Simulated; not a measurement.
# Tl2F: what a guessed cell relaxes into, part 3 of 3

The task: take a trial cell of Tl2F to zero force and stress.

DFT PBE, scalar-relativistic, plane waves, PAW. The steps go on from the part before.

**4. Full relaxation**

The end of the coarse run is made exact in the group found at a tolerance of 0.06 Å and reduced to its primitive cell.

input.yaml

```yaml
crystal:
  lattice:
    - [5.8955253112, 0.0, 0.0]
    - [0.0, 5.8955253112, 0.0]
    - [0.0, 0.0, 5.8955253112]
  atoms:
    - { symbol: Tl, position: [0.75, 0.75, 0.75] }
    - { symbol: Tl, position: [0.25, 0.25, 0.75] }
    - { symbol: Tl, position: [0.25, 0.75, 0.25] }
    - { symbol: Tl, position: [0.75, 0.25, 0.25] }
    - { symbol: F, position: [0.0, 0.0, 0.0] }
    - { symbol: F, position: [0.5, 0.5, 0.5] }
basis:
  ecutwfc: 420
kpoints:
  mp_grid: { grid: [6, 6, 6] }
hamiltonian:
  xc: pbe
scf:
  occupations: { method: gaussian, width: 0.1 }
output:
  forces: true
  stress: true
  eigenvalues: true
  write_density: true
  write_potential: true
  elf: true
  volumetric_format: npy
relax:
  adjacent_minimum: "off"
  f_tol: 0.01
  max_steps: 80
  cell: { stress_tol: 0.05 }
```

Run with:

```console
> dft run input.yaml --threads 1 --pin off --max-ram 2560MiB --backend cpu --events-out ev --progress --plain --runs-dir out
```

The log of the run, cut to the lines that bear on the results:

```text
Warning: RAYON_NUM_THREADS=1 ignored (pool sized by the plan → 1); use --threads N
[...]
Pseudopotentials: kind: paw
Pseudopotential: Tl, paw, valence charge 13, recommended cutoff 420 eV (normal), Tl.paw
Pseudopotential: F, paw, valence charge 7, recommended cutoff 420 eV (normal), F.paw
Functional definition: PBE
[...]
Crystal: 6 atoms, lattice volume = 204.912 Å³
[...]
  cell:  # Å, volume = 206.1810 Å³
    - [5.907669651435305, -6.419766481290786e-35, 1.925929944387236e-34]
    - [-6.419766481290786e-35, 5.907669651435305, 0.0]
    - [1.2839532962581572e-34, 0.0, 5.907669651435305]
  atoms:
    - { symbol: Tl, position: [0.75, 0.75, 0.75] }
    - { symbol: Tl, position: [0.25, 0.25, 0.75] }
    - { symbol: Tl, position: [0.25, 0.75, 0.25] }
    - { symbol: Tl, position: [0.75, 0.25, 0.25] }
    - { symbol: F, position: [6.711606492188653e-36, -2.8038320437411977e-36, -2.4812672953461926e-36] }
    - { symbol: F, position: [0.5, 0.5, 0.5] }
```

Run time: 56 s. Hardware: 1 thread of Arm Neoverse N1, shared host; peak memory 0.48 GiB.

Relaxation path:

```
step  E - E(step 1) (eV/cell)  largest force component (eV/Å)  pressure (GPa)  volume (Å³)
   1                   0.0000                          0.0000            0.10       204.91
   2                   0.0008                          0.0000           -0.02       206.18
   3                  -0.0004                          0.0000           -0.01       206.18
```

Step 1 is the start. Step 3 repeats the geometry before it on a plane-wave basis chosen anew for that cell, so its energy need not be comparable with the rows above.

|  | before | after | change |
| --- | --- | --- | --- |
| a (Å) | 5.896 | 5.908 | +0.2 % |
| b (Å) | 5.896 | 5.908 | +0.2 % |
| c (Å) | 5.896 | 5.908 | +0.2 % |
| volume (Å³/atom) | 34.15 | 34.36 | +0.6 % |
| shortest distance (Å) | 2.553 | 2.558 | +0.2 % |
| space group (0.01 Å) | Pn-3m | Pn-3m | same |

The run keeps the 48 symmetry operations of the start, so it could not have lowered the symmetry.

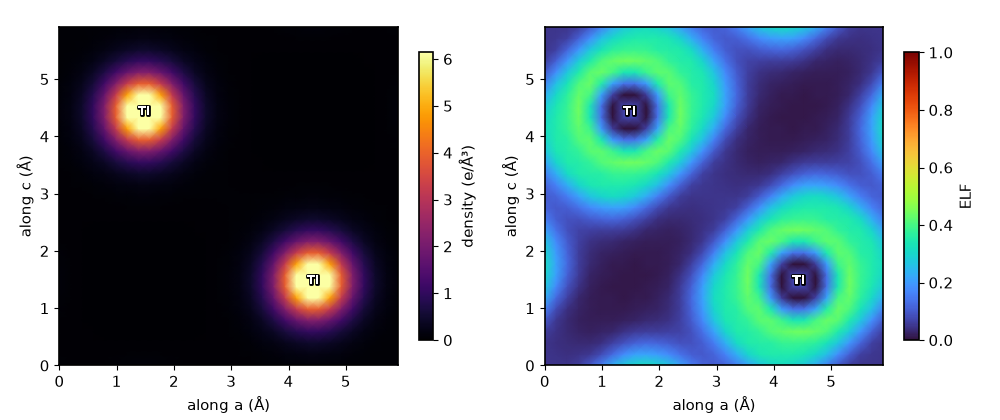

Density (left) and ELF (right) in a lattice plane of the grid's cell (edges 5.91 and 5.91 Å, at 0.250 of the third edge), which holds Tl. Only atoms in the plane are labelled; the density scale stops at 6.14 e/Å³. Both are smooth fields of the valence electrons: close to the nuclei they are not physical.

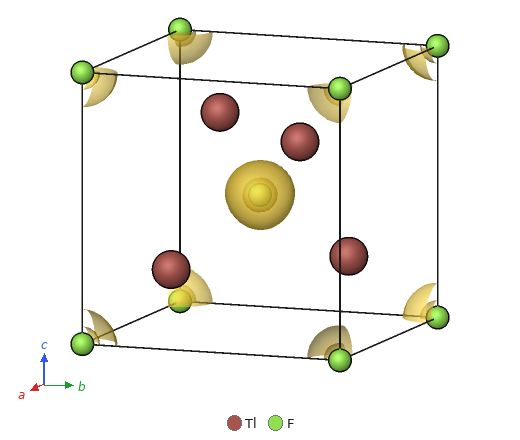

Surface of ELF = 0.75, drawn in one cell.

Maxima of ELF outside the ion cores: 0.81 in the shell around F, 0.6 Å from F.

**5. The same system, input altered**

input.yaml

```yaml
crystal:
  lattice:
    - [5.9076696514, 0.0, 0.0]
    - [0.0, 5.9076696514, 0.0]
    - [0.0, 0.0, 5.9076696514]
  atoms:
    - { symbol: TLx, position: [0.75, 0.75, 0.75] }
    - { symbol: Tl, position: [0.25, 0.25, 0.75] }
    - { symbol: Tl, position: [0.25, 0.75, 0.25] }
    - { symbol: Tl, position: [0.75, 0.25, 0.25] }
    - { symbol: F, position: [0.0, 0.0, 0.0] }
    - { symbol: F, position: [0.5, 0.5, 0.5] }
basis:
  ecutwfc: 420
kpoints:
  mp_grid: { grid: [6, 6, 6] }
hamiltonian:
  xc: pbe
scf:
  occupations: { method: gaussian, width: 0.1 }
  max_iter: 50
output:
  forces: true
  eigenvalues: true
  stress: true
```

Run with:

```console
> dft run input.yaml --threads 1 --pin off --max-ram 2560MiB --backend cpu --events-out ev --progress --plain --runs-dir out
```

The log of the run:

```text
Error: YAML parse error: error: line 7 column 17: `TLx` is not an element symbol (H … Og, case-exact)
 --> <input>:7:17
  |
5 |     - [0.0, 0.0, 5.9076696514]
6 |   atoms:
7 |     - { symbol: TLx, position: [0.75, 0.75, 0.75] }
  |                 ^ `TLx` is not an element symbol (H … Og, case-exact)
8 |     - { symbol: Tl, position: [0.25, 0.25, 0.75] }
9 |     - { symbol: Tl, position: [0.25, 0.75, 0.25] }
  |
```

It took 0.03 s on 1 thread of Arm Neoverse N1, shared host; peak memory 0.021 GiB.

**6. Why it ended so**

The run ended at the input check. It says: «line 7 column 17: `TLx` is not an element symbol (H … Og, case-exact)»

One of the atoms is labelled with something that isn't a chemical symbol in the accepted spelling.

The cure: write the element's symbol correctly.

**7. Summary of results**

What follows sums up all 3 parts. Changes of volume or cell count from the first structure of part 1.

| quantity | value |
| --- | --- |
| symmetry at the end (tolerance 0.05 Å) | space group Pn-3m (No. 224) |
| conventional cell | a = 5.908 Å, b = 5.908 Å, c = 5.908 Å, α = 90.00°, β = 90.00°, γ = 90.00° |
| volume | 34.36 Å³/atom |
| energy over the elements (uncorrected; H, N, O, F and Cl as molecules) | -0.88 eV/atom |
| gap on the mesh | none (metal) |

The space group Pn-3m (No. 224) is kept, and the volume per atom grows by 20.4 % from the first guess. It lies below the elements, which doesn't yet make it stable: competing phases were not computed in this session. No finished test with a distortion of lower symmetry is shown, so the end may be a saddle point. The runs treat Tl without spin-orbit coupling.
